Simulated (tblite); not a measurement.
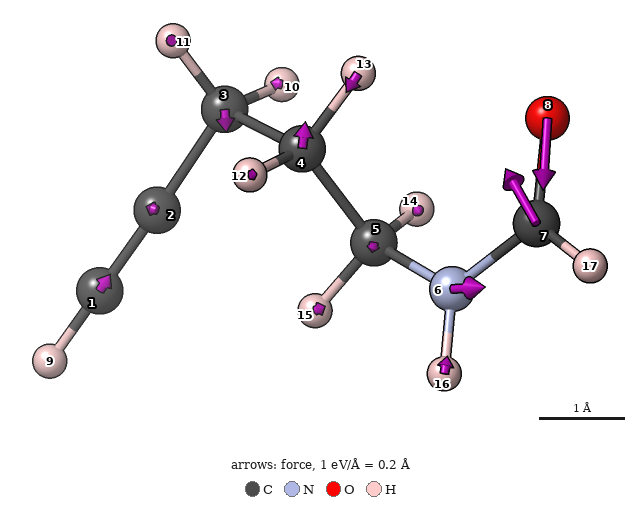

Starting geometry of C$_{6}$H$_{9}$NO with the computed forces as purple arrows. A ball-and-stick model, seen at a tilt.

All numbers below come from GFN2-xTB geometry optimisation, gas phase in tblite 0.8.0. 

Question: What follows when this structure is relaxed?

Answer: It isn't relaxed: the largest force vector, on C7, is 4.56 eV/Å. The final displacements have little in common with the starting forces (cosine between the two patterns 0.21). Over 119 geometry steps the energy falls by 62.6 kJ/mol. O8 moves most after the best rigid fit: 1.18 Å. Largest moves by element: O 1.18 Å, H 0.95 Å, C 0.38 Å, N 0.30 Å. Near-neighbour distances that change, for instance: C7–O8 1.276 → 1.205 Å, N6–C7 1.411 → 1.345 Å, C4–H13 1.140 → 1.092 Å, C2–C3 1.487 → 1.449 Å. Bond angles that change, for instance: N6–C5–H14 112.9° → 106.5°, H10–C3–H11 114.6° → 108.3°, N6–C7–H17 117.4° → 111.8°. Groups turn about C5–N6 by about 50°.

The GFN2-xTB geometry optimisation behind this (17 atoms in its input) took 0.97 s of wall time on one thread of Intel Xeon at 2.7 GHz, with a peak memory of 0.18 GiB. The host was shared with other jobs, which can slow a run.
